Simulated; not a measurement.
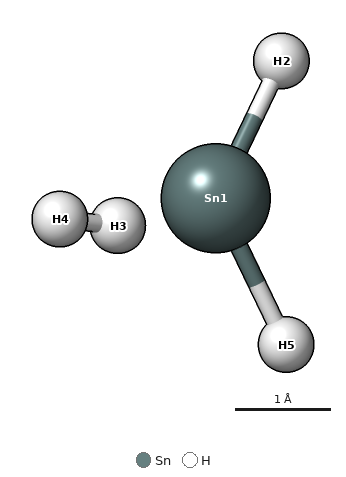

**Figure 1.** The input geometry (ball-and-stick view, seen at a tilt; atoms are numbered from 1 in the order of the input). Sticks mark near contacts.

Run report: SnH$_{4}$ (charge +1), single-point calculation

System: SnH$_{4}$, charge +1, multiplicity 2.
Method: wB97M-V/def2-TZVPP, UKS, core potentials def2-TZVPP.

The geometry was optimised with B3LYP/def2-SVP.

**Input**
```yaml
crystal:
  periodic: [false, false, false]
  atoms:
    - {symbol: Sn, position_ang: [1.004427, -0.007903, -0.073590]}
    - {symbol: H, position_ang: [0.797635, -0.870437, 1.422732]}
    - {symbol: H, position_ang: [-1.386638, -0.219271, -0.301775]}
    - {symbol: H, position_ang: [-1.118267, -0.605976, -0.918808]}
    - {symbol: H, position_ang: [0.702843, 1.703567, -0.128570]}
basis:
  gaussian:
    orbitals: def2-TZVPP
magnetization:
  spin_polarized: true
  initial_magnetization: 1
total_charge: 1
hamiltonian:
  xc: {name: wB97M-V}
```

Machine: 1 thread of Arm Neoverse V1, 24 GiB of memory available, shared host.

Launch command:
```bash
dft run in.yaml --threads 1 --pin off --max-ram 3480MiB --events-out events.jsonl --progress --plain --runs-dir runs
```

**The program's output**
```
Functional definition: wB97M-V
  name "wB97M-V"
  parameter omega = 0.3/bohr
  parameter cx = 0.15
  parameter cx01 = 1.007
  parameter cx10 = 0.259
  parameter css00 = 0.443
  parameter css04 = -1.437
  parameter css10 = -4.535
  parameter css20 = -3.390
  parameter css43 = 4.278
  parameter cos00 = 1.000
  parameter cos10 = 1.358
  parameter cos20 = 2.924
  parameter cos21 = -8.812
  parameter cos60 = -1.390
  parameter cos61 = 9.142
  parameter b = 6.0
  parameter c = 0.01
  gx(w, u) = 1 - cx + cx01*u + cx10*w
  gss(w, u) = css00 + css04*u^4 + css10*w + css20*w^2 + css43*w^4*u^3
  gos(w, u) = cos00 + cos10*w + (cos20 + cos21*u)*w^2 + (cos60 + cos61*u)*w^6
  exchange = spin_sum(e_x_unif_sr(omega)*gx(b97_w, b97_u_x)) + cx*exact_x_sr(omega) + exact_x_lr(omega)
  correlation = spin_sum(e_c_pw_mod_same_spin*gss(b97_w, b97_u_same))
      + integral(e_c_pw_mod_opposite_spin*gos(b97_w_opposite, b97_u_opposite)) + vv10(b, c)
668 factors; their error is unknown
171 factors; integrals over basis functions are off by at most 2.0e-5 eV
mean field evaluation 1: about -5884.1470 eV, gradient 8.4e0 eV
mean field evaluation 2: about -5884.5526 eV, gradient 4.5e0 eV
mean field evaluation 4: about -5884.6292 eV, gradient 2.5e-1 eV
mean field evaluation 8: about -5884.6777 eV, gradient 2.4e-2 eV
mean field evaluation 16: about -5884.6777 eV, gradient 2.5e-4 eV
mean field -5884.67769623 eV, -216.2579165586 hartree, gradient 5.1e-5 eV, S^2 0.753553; 0 other end points of the search recorded, 0 dependent functions left out
reference -5884.67774368 eV, -216.2579183025 hartree; 13, 12 occupied and 93, 94 virtual orbitals, 668 factors
Total energy: -5884.67774368 eV, -216.2579183025 hartree
```

**Key numbers**

| quantity | value |
| --- | --- |
| outcome | converged |
| total energy | −216.257918 hartree |
| basis functions | 106 |
| ⟨S²⟩ | 0.754 |
| SCF solution under orbital rotations | stable |
| wall time | 9.6 s |
| peak memory | 0.28 GiB |
